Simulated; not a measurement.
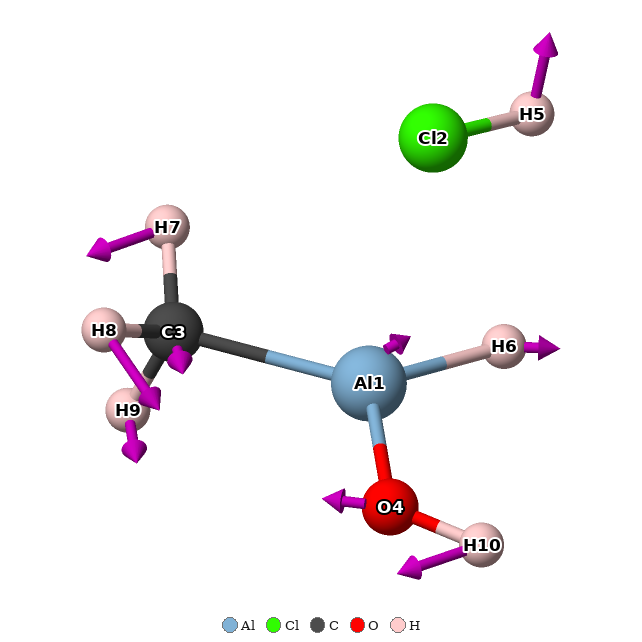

The arrows show one normal mode. Harmonic vibrations computed with RKS PBE0-D4/def2-TZVP at a stationary point of the same level.

Estimate its harmonic wavenumber.

Answer. 194 cm⁻¹; it is mode 6 of 24 counted from the lowest.

Time and hardware: the PBE0-D4/def2-TZVP vibrational analysis behind this (10 atoms in its input) took 1.7 min on 4 threads of Arm Neoverse V1. The host was shared with other jobs. The program was a development build.
